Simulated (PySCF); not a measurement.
```xyz
16
charge -1, multiplicity 1
O    -3.9392   -0.6931    0.8450
C    -2.7189   -0.6673    0.8174
C    -1.9214    0.1560   -0.0133
F    -2.4821    0.9807   -0.9457
C    -0.4712    0.2011   -0.1111
C     0.2775    1.1429   -0.7947
C     1.6325    1.1537   -0.8029
C     2.3663    0.1795   -0.1970
C     1.7086   -0.8037    0.5279
C     0.3165   -0.8200    0.5571
H    -2.1712   -1.2821    1.5652
H    -0.3400    1.8747   -1.3622
H     2.0528    1.9744   -1.4420
H     3.4696    0.0783   -0.3789
H     2.2774   -1.6036    1.0356
H    -0.1868   -1.5741    1.0005
```

Geometry: a frame of a GFN2-xTB molecular-dynamics simulation, not a minimum.

Work out the structure from the coordinates.

Formula C₈H₆FO⁻. As SMILES it reads `[O-]/C=C(\F)c1ccccc1`. Independent rings (smallest set): 1 of 6 members, 1 of them aromatic. Among its groups: alkene, C–F bond. Coordination: 8 C trigonal planar.

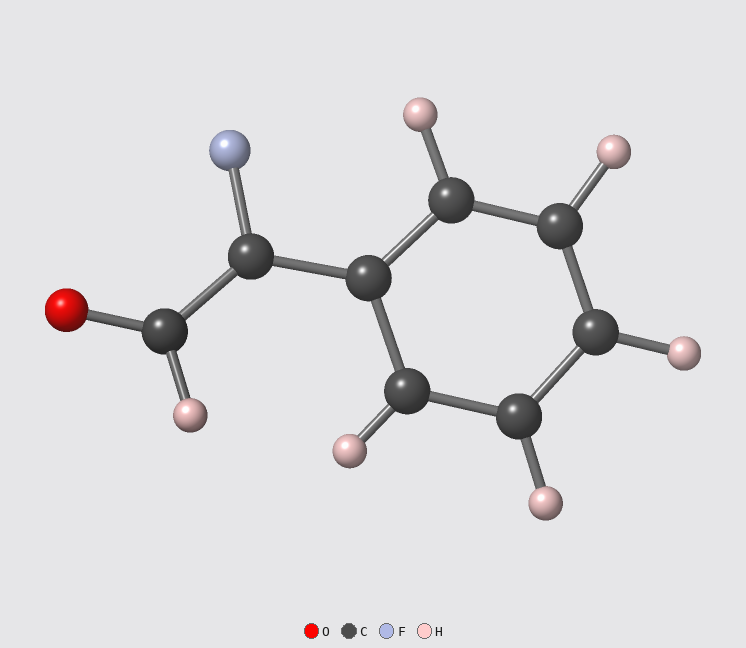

Run time: the PBE0/pcSseg-1 NMR shielding run behind this (16 atoms in its input) took 93 s of wall time on one thread (processor not recorded).
